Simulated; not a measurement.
# CuCl3: a trial structure relaxed, part 2 of 3

Aim: relax CuCl3 from this start, AlF3 type (R-3c, No. 167), and see where it ends.

DFT PBE, scalar-relativistic, plane waves, PAW. The steps go on from the part before.

## Step 3: Coarse relaxation

input.yaml reads:

```yaml
crystal:
  lattice:
    - [3.5404292628, 2.0440677878, 5.9581311599]
    - [-3.5404292628, 2.0440677878, 5.9581311599]
    - [0.0, -4.0881355757, 5.9581311599]
  atoms:
    - { symbol: Cu, position: [0.5, 0.5, 0.5] }
    - { symbol: Cu, position: [0.0, 0.0, 0.0] }
    - { symbol: Cl, position: [0.1775, 0.3225, 0.75] }
    - { symbol: Cl, position: [0.75, 0.1775, 0.3225] }
    - { symbol: Cl, position: [0.3225, 0.75, 0.1775] }
    - { symbol: Cl, position: [0.8225, 0.6775, 0.25] }
    - { symbol: Cl, position: [0.25, 0.8225, 0.6775] }
    - { symbol: Cl, position: [0.6775, 0.25, 0.8225] }
basis:
  ecutwfc: 420
kpoints:
  mp_grid: { grid: [3, 3, 3] }
hamiltonian:
  xc: pbe
scf:
  occupations: { method: gaussian, width: 0.1 }
  lower_state_search: "off"
output:
  forces: true
  stress: true
  eigenvalues: true
relax:
  adjacent_minimum: "off"
  f_tol: 0.04
  max_steps: 70
  cell: { stress_tol: 0.4 }
```

The run is started by

```sh
$ dft run input.yaml --threads 1 --pin off --max-ram 2560MiB --backend cpu --events-out ev --progress --plain --runs-dir out
```

The log of the run:

```text
Warning: RAYON_NUM_THREADS=1 ignored (pool sized by the plan → 1); use --threads N
Engine: dft, x86_64-unknown-linux-gnu
Pseudopotentials: kind: paw
Pseudopotential: Cu, paw, valence charge 19, recommended cutoff 420 eV (normal), Cu.paw
Pseudopotential: Cl, paw, valence charge 7, recommended cutoff 420 eV (normal), Cl.paw
Functional definition: PBE
  parameter kappa = 0.804
  parameter beta = 0.06672455060314922
  exchange = pbe_x(kappa = kappa, mu = beta*pi^2/3)
  correlation = pbe_c(beta = beta)
Crystal: 8 atoms, lattice volume = 258.710 Å³
Basis set: ecut = 420 eV, 5023 PW (Γ), exchange–correlation on 100×100×100 points (8 copies of the dense FFT grid, shifted against one another)
Bands: 48, of which v1, the nominal top of the filled ones, is band 40 counted from 1 (39 counted from 0)
Symmetry: 12 space group operations
Space group: R-3c (ITA 167), of the structure as read, at distance tolerance 6.4e-5 Å
k-points: 6 of 27
Non-local potential: Cu, projectors of the file, l = 0: 3, l = 1: 2, l = 2: 3, l = 3: 1
Non-local potential: Cl, projectors of the file, l = 0: 2, l = 1: 2, l = 2: 2
PAW form: soft (Blöchl's): semilocal exchange-correlation on the pseudo side does not see the compensation charge
PAW one-centre angular grid: Cu, 590 points (default); XC on 64 Gauss nodes
PAW one-centre angular grid: Cl, 110 points (default); XC on 64 Gauss nodes
Initial density: superposition of atomic densities (neutral atoms: chi_scale 0, normalization atom), corrected by the library's trained network
Initial wavefunctions: pseudopotential atomic-orbital guess
Functional: x = pbe(κ = 0.804, μ = 0.2195149727645171), c = pbe(β = 0.06672455060314922)
SCF iter   1: F=—  HF=-19727.287312 eV  |F-HF|=—  |Δ(HF+E_count)|=         —  Δρ=6.32e-3  dr2=9.27e-2  ethr=1.77e-3  ⟨swp⟩=9.0  Hψ=1268  notcnv=0  defer=2
preconditioner: auto → LDOS  [metal: Δε(μ)=0.091 eV  Ē_g=9.130 eV  σ=0.100 eV  W_gap=0.46  n_scr=58 (ndim 8)  ℏωp=18.5 eV  f_vac=0.258  D(μ)=7.61/eV (n_scr^D=58)  β→1.0]
SCF iter   2: F=—  HF=-19727.284392 eV  |F-HF|=—  |Δ(HF+E_count)|=   2.92e-3  Δρ=2.05e-3  dr2=7.26e-3  ethr=1.16e-4  ⟨swp⟩=2.2  Hψ=383  notcnv=0  defer=6
SCF iter   3: F=—  HF=-19727.285717 eV  |F-HF|=—  |Δ(HF+E_count)|=   1.32e-3  Δρ=1.40e-3  dr2=4.37e-3  ethr=9.08e-6  ⟨swp⟩=2.0  Hψ=506  notcnv=0  defer=6
SCF iter   4: F=—  HF=-19727.285529 eV  |F-HF|=—  |Δ(HF+E_count)|=   1.87e-4  Δρ=2.99e-4  dr2=2.77e-4  ethr=5.46e-6  ⟨swp⟩=1.0  Hψ=281  notcnv=0  defer=6
SCF iter   5: F=—  HF=-19727.285493 eV  |F-HF|=—  |Δ(HF+E_count)|=   3.60e-5  Δρ=3.24e-4  dr2=2.65e-4  ethr=3.46e-7  ⟨swp⟩=2.8  Hψ=506  notcnv=0  defer=6
SCF iter   6: F=—  HF=-19727.285485 eV  |F-HF|=—  |Δ(HF+E_count)|=   8.33e-6  Δρ=3.94e-5  dr2=4.24e-6  ethr=3.31e-7  ⟨swp⟩=1.0  Hψ=281  notcnv=0  defer=6
SCF iter   7: F=—  HF=-19727.285346 eV  |F-HF|=—  |Δ(HF+E_count)|=   1.39e-4  Δρ=6.62e-6  dr2=5.47e-8  ethr=1.25e-10  ⟨swp⟩=11.5  Hψ=1423  notcnv=0
SCF iter   8: F=-19727.285346 eV  HF=-19727.285346 eV  |F-HF|=2.01e-8  |Δ(HF+E_count)|=   1.44e-7  Δρ=2.21e-6  dr2=8.71e-9  ethr=6.84e-11  ⟨swp⟩=2.8  Hψ=1053  notcnv=0
SCF 1 converged in 8 iterations: F = -19727.285346 eV  dr2 = 8.71e-9
relax step   1: F+E_penalty+E_count = -19727.28534579 eV  Δ(F+E_penalty+E_count) = +0.000e0 eV  max|allowed force component| = 2.770e-1 eV/Å  Δτ_max = 0.0000 Å  P = -5.987 GPa  Ω = 258.710 Å³  (8 SCF iters, dr2 threshold 1.00e-7 eV, accepted)
Crystal: 8 atoms, lattice volume = 223.807 Å³
Basis set: ecut = 420 eV, 4411 PW (Γ), exchange–correlation on 100×100×100 points (8 copies of the dense FFT grid, shifted against one another)
Initial density: handed on by an earlier stage of this run
Initial wavefunctions: those handed on with the density
iter 1 solved again at ethr=6.32e-5 eV; its pass at ethr=3.10e-3 eV (dr2=5.05e-2 eV) is discarded
SCF iter   1: F=—  HF=-19728.489591 eV  |F-HF|=—  |Δ(HF+E_count)|=         —  Δρ=7.81e-3  dr2=5.45e-2  ethr=6.32e-5  ⟨swp⟩=2.2  Hψ=1346  notcnv=0
preconditioner: auto → LDOS  [insulator: Δε(μ)=0.124 eV  Ē_g=9.762 eV  σ=0.100 eV  W_gap=0.55  n_scr=58 (ndim 8)  ℏωp=19.9 eV  f_vac=0.219  D(μ)=4.78/eV (n_scr^D=26)  ε∞_Penn≈5.1  β→1.0]
SCF iter   2: F=—  HF=-19728.485758 eV  |F-HF|=—  |Δ(HF+E_count)|=   3.83e-3  Δρ=2.42e-3  dr2=6.19e-3  ethr=6.32e-5  ⟨swp⟩=2.0  Hψ=563  notcnv=0
SCF iter   3: F=—  HF=-19728.489302 eV  |F-HF|=—  |Δ(HF+E_count)|=   3.54e-3  Δρ=6.27e-3  dr2=6.53e-2  ethr=7.74e-6  ⟨swp⟩=2.0  Hψ=566  notcnv=0  recentre
SCF iter   4: F=—  HF=-19728.482993 eV  |F-HF|=—  |Δ(HF+E_count)|=   6.31e-3  Δρ=2.36e-3  dr2=1.02e-2  ethr=7.74e-6  ⟨swp⟩=2.2  Hψ=438  notcnv=0
SCF iter   5: F=—  HF=-19728.482397 eV  |F-HF|=—  |Δ(HF+E_count)|=   5.96e-4  Δρ=9.95e-4  dr2=1.84e-3  ethr=7.74e-6  ⟨swp⟩=1.0  Hψ=304  notcnv=0
SCF iter   6: F=—  HF=-19728.482255 eV  |F-HF|=—  |Δ(HF+E_count)|=   1.41e-4  Δρ=1.80e-4  dr2=6.00e-5  ethr=2.30e-6  ⟨swp⟩=1.0  Hψ=286  notcnv=0
SCF iter   7: F=—  HF=-19728.482103 eV  |F-HF|=—  |Δ(HF+E_count)|=   1.52e-4  Δρ=1.23e-5  dr2=2.32e-7  ethr=1.00e-9  ⟨swp⟩=7.0  Hψ=1360  notcnv=0
SCF iter   8: F=-19728.482103 eV  HF=-19728.482103 eV  |F-HF|=1.06e-10  |Δ(HF+E_count)|=   3.93e-9  Δρ=1.06e-6  dr2=1.60e-9  ethr=2.90e-10  ⟨swp⟩=2.3  Hψ=965  notcnv=0
SCF 2 converged in 8 iterations: F = -19728.482103 eV  dr2 = 1.60e-9
relax step   2: F+E_penalty+E_count = -19728.48210305 eV  Δ(F+E_penalty+E_count) = -1.197e0 eV  max|allowed force component| = 1.118e-1 eV/Å  Δτ_max = 0.0340 Å  P = -4.171 GPa  Ω = 223.807 Å³  energy of the carried Pulay correction = +2.914e-3 eV  (8 SCF iters, dr2 threshold 8.00e-7 eV, accepted)
Crystal: 8 atoms, lattice volume = 192.917 Å³
Basis set: ecut = 420 eV, 3773 PW (Γ), exchange–correlation on 100×100×100 points (8 copies of the dense FFT grid, shifted against one another)
iter 1 solved again at ethr=1.01e-4 eV; its pass at ethr=3.10e-3 eV (dr2=8.06e-2 eV) is discarded
SCF iter   1: F=—  HF=-19728.921632 eV  |F-HF|=—  |Δ(HF+E_count)|=         —  Δρ=9.50e-3  dr2=8.65e-2  ethr=1.01e-4  ⟨swp⟩=2.2  Hψ=1359  notcnv=0
preconditioner: auto → LDOS  [metal: Δε(μ)=0.070 eV  Ē_g=10.485 eV  σ=0.100 eV  W_gap=0.35  n_scr=52 (ndim 8)  ℏωp=21.4 eV  f_vac=0.178  D(μ)=3.02/eV (n_scr^D=14)  β→1.0]
SCF iter   2: F=—  HF=-19728.920187 eV  |F-HF|=—  |Δ(HF+E_count)|=   1.45e-3  Δρ=7.92e-3  dr2=7.20e-2  ethr=1.01e-4  ⟨swp⟩=2.0  Hψ=565  notcnv=0
SCF iter   3: F=—  HF=-19728.912060 eV  |F-HF|=—  |Δ(HF+E_count)|=   8.13e-3  Δρ=5.11e-3  dr2=3.56e-2  ethr=9.00e-5  ⟨swp⟩=2.0  Hψ=565  notcnv=0  defer=3
SCF iter   4: F=—  HF=-19728.908810 eV  |F-HF|=—  |Δ(HF+E_count)|=   3.25e-3  Δρ=2.65e-3  dr2=8.96e-3  ethr=4.45e-5  ⟨swp⟩=1.0  Hψ=316  notcnv=0  defer=3
SCF iter   5: F=—  HF=-19728.907549 eV  |F-HF|=—  |Δ(HF+E_count)|=   1.26e-3  Δρ=4.91e-4  dr2=3.13e-4  ethr=1.12e-5  ⟨swp⟩=2.0  Hψ=297  notcnv=0  defer=3
SCF iter   6: F=—  HF=-19728.907392 eV  |F-HF|=—  |Δ(HF+E_count)|=   1.58e-4  Δρ=2.82e-5  dr2=3.57e-7  ethr=3.92e-7  ⟨swp⟩=2.3  Hψ=381  notcnv=0  defer=3
SCF iter   7: F=-19728.907394 eV  HF=-19728.907394 eV  |F-HF|=7.57e-8  |Δ(HF+E_count)|=   2.60e-6  Δρ=8.19e-6  dr2=1.00e-7  ethr=4.46e-10  ⟨swp⟩=9.0  Hψ=1234  notcnv=0
SCF 3 converged in 7 iterations: F = -19728.907394 eV  dr2 = 1.00e-7
relax step   3: F+E_penalty+E_count = -19728.90739411 eV  Δ(F+E_penalty+E_count) = -4.253e-1 eV  max|allowed force component| = 1.421e-1 eV/Å  Δτ_max = 0.0026 Å  P = +0.568 GPa  Ω = 192.917 Å³  energy of the carried Pulay correction = +5.870e-3 eV  (7 SCF iters, dr2 threshold 8.00e-7 eV, accepted)
[... 10 lines left out ...]
relax step   4: F+E_penalty+E_count = -19728.94571990 eV  Δ(F+E_penalty+E_count) = -3.833e-2 eV  max|allowed force component| = 9.650e-2 eV/Å  Δτ_max = 0.0571 Å  P = -0.152 GPa  Ω = 193.552 Å³  energy of the carried Pulay correction = +5.805e-3 eV  (6 SCF iters, dr2 threshold 8.00e-7 eV, accepted)
[... 11 lines left out ...]
relax step   5: F+E_penalty+E_count = -19729.02850875 eV  Δ(F+E_penalty+E_count) = -8.279e-2 eV  max|allowed force component| = 1.432e-2 eV/Å  Δτ_max = 0.1992 Å  P = -0.539 GPa  Ω = 185.436 Å³  energy of the carried Pulay correction = +6.648e-3 eV  (6 SCF iters, dr2 threshold 5.82e-7 eV, accepted)
[... 12 lines left out ...]
relax step   6: F+E_penalty+E_count = -19729.04098798 eV  Δ(F+E_penalty+E_count) = -1.248e-2 eV  max|allowed force component| = 4.923e-2 eV/Å  Δτ_max = 0.1403 Å  P = -0.280 GPa  Ω = 177.137 Å³  energy of the carried Pulay correction = +7.542e-3 eV  (7 SCF iters, dr2 threshold 8.00e-7 eV, accepted)
[... 12 lines left out ...]
relax step   7: F+E_penalty+E_count = -19729.04535732 eV  Δ(F+E_penalty+E_count) = -4.369e-3 eV  max|allowed force component| = 2.152e-2 eV/Å  Δτ_max = 0.0232 Å  P = -0.171 GPa  Ω = 177.921 Å³  energy of the carried Pulay correction = +7.456e-3 eV  (7 SCF iters, dr2 threshold 1.52e-7 eV, accepted)
Basis set: ecut = 420 eV, 3491 PW (Γ), exchange–correlation on 90×90×90 points (8 copies of the dense FFT grid, shifted against one another)
Initial wavefunctions: pseudopotential atomic-orbital guess (no wavefunctions were taken with the density)
iter 1 solved again at ethr=7.73e-7 eV; its pass at ethr=3.10e-3 eV (dr2=6.18e-4 eV) is discarded
SCF iter   1: F=—  HF=-19729.037392 eV  |F-HF|=—  |Δ(HF+E_count)|=         —  Δρ=3.14e-4  dr2=4.35e-5  ethr=7.73e-7  ⟨swp⟩=3.0  Hψ=1913  notcnv=0
preconditioner: auto → LDOS  [metal: Δε(μ)=0.009 eV  Ē_g=10.496 eV  σ=0.100 eV  W_gap=0.05  n_scr=52 (ndim 8)  ℏωp=22.3 eV  f_vac=0.108  D(μ)=5.75/eV (n_scr^D=52)  β→1.0]
SCF iter   2: F=—  HF=-19729.038073 eV  |F-HF|=—  |Δ(HF+E_count)|=   6.81e-4  Δρ=1.86e-3  dr2=4.59e-3  ethr=5.44e-8  ⟨swp⟩=3.2  Hψ=595  notcnv=0
SCF iter   3: F=—  HF=-19729.037588 eV  |F-HF|=—  |Δ(HF+E_count)|=   4.84e-4  Δρ=9.02e-4  dr2=1.26e-3  ethr=5.44e-8  ⟨swp⟩=2.0  Hψ=534  notcnv=0
SCF iter   4: F=—  HF=-19729.037524 eV  |F-HF|=—  |Δ(HF+E_count)|=   6.45e-5  Δρ=5.87e-4  dr2=3.70e-4  ethr=5.44e-8  ⟨swp⟩=2.0  Hψ=477  notcnv=0
SCF iter   5: F=—  HF=-19729.037449 eV  |F-HF|=—  |Δ(HF+E_count)|=   7.46e-5  Δρ=2.29e-5  dr2=4.19e-7  ethr=5.44e-8  ⟨swp⟩=2.0  Hψ=529  notcnv=0
SCF iter   6: F=—  HF=-19729.037571 eV  |F-HF|=—  |Δ(HF+E_count)|=   1.22e-4  Δρ=5.10e-6  dr2=2.67e-8  ethr=5.24e-10  ⟨swp⟩=2.0  Hψ=451  notcnv=0
SCF iter   7: F=-19729.037571 eV  HF=-19729.037571 eV  |F-HF|=1.68e-9  |Δ(HF+E_count)|=   3.64e-8  Δρ=6.54e-7  dr2=1.62e-10  ethr=6.40e-12  ⟨swp⟩=3.5  Hψ=1150  notcnv=0
SCF 8 converged in 7 iterations: F = -19729.037571 eV  dr2 = 1.62e-10
relax step   8: F+E_penalty+E_count = -19729.03757090 eV  Δ(F+E_penalty+E_count) = +7.786e-3 eV  max|allowed force component| = 2.129e-2 eV/Å  Δτ_max = 0.0000 Å  P = -0.178 GPa  Ω = 177.921 Å³  stress off target by 2.04e-1 GPa  SCF on the basis re-selected at this cell (its energy is not comparable with the rows above)  (7 SCF iters)
basis re-selected at this cell: Δ(F+E_penalty+E_count) = +7.786e-3 eV, ΔP = -0.007 GPa vs the last step (what re-selecting the basis moved, of the pressure what is left beyond the Pulay correction that the steps carried, after the strain that the cell walked since its last selection, with what the two solves' SCF thresholds leave and, on support functions, any second-order correction that the steps lacked; it is no measure of the basis error at this ecutwfc). The dense FFT grid was sized anew with the basis: this SCF ran on 45×45×45 points, the steps before it on 50×50×50, so part of this shift can come from that change (see relax.cell in the input reference). This SCF's stress stands 2.04e-1 GPa from its target on what of the cell is left free (relax.cell.stress_tol is 4.00e-1 GPa) and its largest allowed force component is 2.13e-2 eV/Å (relax.f_tol is 4.00e-2 eV/Å): within both
SCF converged after 7 iterations
Free energy (F): -19729.037571 eV
Harris-Foulkes:  -19729.037571 eV  (|F-HF|=1.68e-9)
Internal energy: -19729.008799 eV  (E = F + TS)
E sigma→0 (E₀):  -19729.023185 eV
Entropy (-TS):   -0.028772 eV (-3.596 meV/atom)
Fermi energy:    3.144636 eV
--- Per-component energies (eV) ---
  E_band       = -1324.897183
  E_kinetic    = 1552.228029
  E_local      = -14545.679211  (includes V_loc(G=0)·N_el)
  E_nonlocal   = 945.169433
  E_hartree    = 6273.240720
  E_xc         = -814.816771
  E_vxc        = -953.890441  (∫ρ·V_xc dr)
  E_paw        = -7272.867340  (= ΣΔE_a)
  E_vpaw       = -869.207453  (= ΣTr[D̂ρ^β])
  E_aug_tail   = 0.001135  (compensation charges beyond the density's cutoff)
  E_ewald      = -5866.284795
  E_smearing   = -0.028772  (= −TS)
  E_closure    = -0.000000  (closes the sum)
  Σ components = -19729.037571   (vs F -19729.037571, Δ=0.00e0)
--- Forces (eV/Å), atoms counted from 1 ---
  atom   1  Cu     0.00000000     0.00000000    -0.00000000
  atom   2  Cu     0.00000000     0.00000000    -0.00000000
  atom   3  Cl     0.02129269    -0.00000000    -0.00000000
  atom   4  Cl    -0.01064635     0.01844001     0.00000000
  atom   5  Cl    -0.01064635    -0.01844001    -0.00000000
  atom   6  Cl    -0.02129269     0.00000000     0.00000000
  atom   7  Cl     0.01064635    -0.01844001    -0.00000000
  atom   8  Cl     0.01064635     0.01844001     0.00000000
  max |Σ_I F_I| component: 2.78e-17 eV/Å
--- Stress (GPa, compression-positive) ---
       -0.165410       0.000000       0.000000
        0.000000      -0.165410       0.000000
        0.000000       0.000000      -0.203802
  P = ⅓ Tr σ = -0.1782 GPa (-1.782 kbar)
--- Band table (eV; the first three rows and the last of 6) ---
  k-point 0: bands = ["-109.5541", "-109.5541", "-66.9226", "-66.9226", "-66.9225", "-66.9225", "-66.8786", "-66.8786", "-11.6311", "-10.5566", "-10.5566", "-10.4650", "-10.3577", "-10.3577", "-2.7406", "-1.0815", "-1.0815", "-0.7688", "-0.7688", "-0.5762", "-0.5762", "-0.4867", "-0.1973", "0.5367", "0.5367", "0.5559", "0.6351", "0.6351", "1.3599", "1.6616", "1.6917", "1.8501", "1.8501", "2.4235", "2.4235", "2.6813", "2.6813", "2.9628", "2.9637", "2.9637", "3.8870", "3.8870", "7.7326", "10.5712", "10.8580", "11.1381", "11.1381", "12.5624"]
  k-point 1: bands = ["-109.5541", "-109.5541", "-66.9226", "-66.9226", "-66.9225", "-66.9225", "-66.8786", "-66.8786", "-11.3906", "-10.8557", "-10.5314", "-10.4631", "-10.4004", "-10.3749", "-2.2534", "-1.3135", "-0.9917", "-0.9848", "-0.8299", "-0.6421", "-0.3670", "-0.2814", "-0.1550", "0.2833", "0.3304", "0.3750", "1.0663", "1.0917", "1.4423", "1.6920", "1.7695", "1.8571", "2.0138", "2.1855", "2.3090", "2.4738", "2.5490", "2.7726", "2.9796", "3.1362", "3.3764", "3.5091", "8.4072", "9.9576", "11.4351", "11.8639", "11.9489", "12.2539"]
  k-point 2: bands = ["-109.5541", "-109.5541", "-66.9226", "-66.9225", "-66.9225", "-66.9225", "-66.8786", "-66.8786", "-11.3332", "-10.6457", "-10.6409", "-10.5741", "-10.5499", "-10.3109", "-2.2551", "-1.4378", "-1.1026", "-0.6543", "-0.6124", "-0.4752", "-0.2947", "-0.0008", "0.0332", "0.2539", "0.3475", "0.5599", "0.6468", "0.9704", "1.3489", "1.4939", "1.5447", "1.7299", "1.7432", "1.9545", "2.4388", "2.5684", "2.6548", "2.7633", "2.8062", "3.0078", "3.1451", "3.8953", "8.7118", "10.5961", "11.2323", "11.6820", "12.0012", "12.0669"]
  k-point 5: bands = ["-109.5541", "-109.5541", "-66.9226", "-66.9226", "-66.9226", "-66.9225", "-66.8786", "-66.8786", "-11.0538", "-11.0141", "-10.6739", "-10.5913", "-10.4088", "-10.3492", "-1.7741", "-1.7308", "-1.0597", "-0.6984", "-0.6866", "-0.3931", "-0.1839", "-0.0687", "-0.0408", "0.2848", "0.3450", "0.4216", "0.8574", "1.1187", "1.2380", "1.3654", "1.4889", "1.8291", "1.9013", "2.1082", "2.1405", "2.3788", "2.6981", "2.7312", "2.8105", "2.8864", "3.3740", "3.4104", "9.5553", "9.6051", "11.7075", "12.1103", "12.4787", "12.7720"]
--- Relaxed structure (7 steps of the walk, 7 accepted, 1 SCFs on fresh bases) ---
  F+E_penalty+E_count = -19729.03757090 eV   max|allowed force component| = 2.129e-2 eV/Å   (the final SCF, on the basis selected at the relaxed cell)
  cell:  # Å, volume = 177.9208 Å³
    - [3.116616403893972, 1.799379319734197, 5.287732947377945]
    - [-3.116616403893972, 1.799379319734197, 5.287732947377945]
    - [-1.9621075864343814e-33, -3.598758639512768, 5.287732947362844]
  atoms:
    - { symbol: Cu, position: [0.49999999999999994, 0.49999999999999994, 0.49999999999999994] }
    - { symbol: Cu, position: [-1.2319203658530477e-18, -1.2947556853829394e-19, 1.3613959343968674e-18] }
    - { symbol: Cl, position: [0.12920805730325208, 0.37079194269674787, 0.75] }
    - { symbol: Cl, position: [0.75, 0.12920805730325208, 0.3707919426967478] }
    - { symbol: Cl, position: [0.37079194269674776, 0.75, 0.12920805730325208] }
    - { symbol: Cl, position: [0.8707919426967479, 0.629208057303252, 0.24999999999999994] }
    - { symbol: Cl, position: [0.25000000000000006, 0.8707919426967479, 0.629208057303252] }
    - { symbol: Cl, position: [0.6292080573032519, 0.24999999999999978, 0.8707919426967476] }
```

It took 59 s on 1 thread of Intel Xeon Platinum 8259CL at 2.50GHz (Skylake/Cascade Lake), shared host; peak memory 0.56 GiB.

Relaxation path:

| step | E - E(step 1) (eV/cell) | largest force component (eV/Å) | pressure (GPa) | volume (Å³) |
| --- | --- | --- | --- | --- |
| 1 | 0.0000 | 0.2770 | -5.99 | 258.71 |
| 2 | -1.1968 | 0.1118 | -4.17 | 223.81 |
| 3 | -1.6220 | 0.1421 | 0.57 | 192.92 |
| 4 | -1.6604 | 0.0965 | -0.15 | 193.55 |
| 5 | -1.7432 | 0.0143 | -0.54 | 185.44 |
| 6 | -1.7556 | 0.0492 | -0.28 | 177.14 |
| 7 | -1.7600 | 0.0215 | -0.17 | 177.92 |
| 8 | -1.7522 | 0.0213 | -0.18 | 177.92 |

Step 1 is the start. Step 8 repeats the geometry before it on a plane-wave basis chosen anew for that cell, so its energy need not be comparable with the rows above.

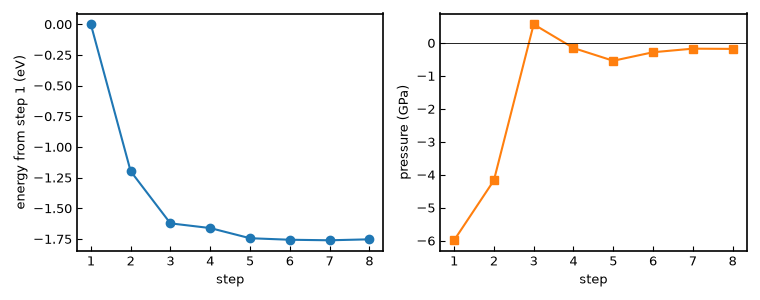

Energy and pressure along the relaxation.

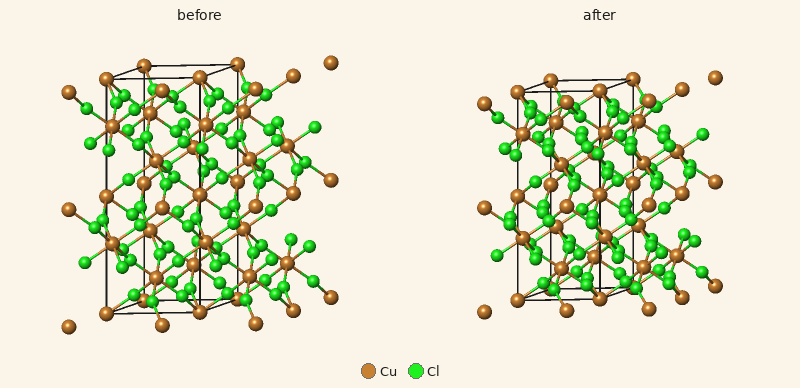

Before and after, at one scale.

Lengths and angles in the start's conventional setting:

|  | before | after | change |
| --- | --- | --- | --- |
| a (Å) | 7.081 | 6.233 | -12.0 % |
| b (Å) | 7.081 | 6.233 | -12.0 % |
| c (Å) | 17.874 | 15.863 | -11.3 % |
| volume (Å³/atom) | 32.34 | 22.24 | -31.2 % |
| shortest distance (Å) | 2.581 | 2.356 | -8.7 % |
| space group (0.01 Å) | R-3c | R-3c | same |

Forces and stress were held to the start's 12 operations: a distortion of lower symmetry was not tested.

(Continued in part 3 of 3.)
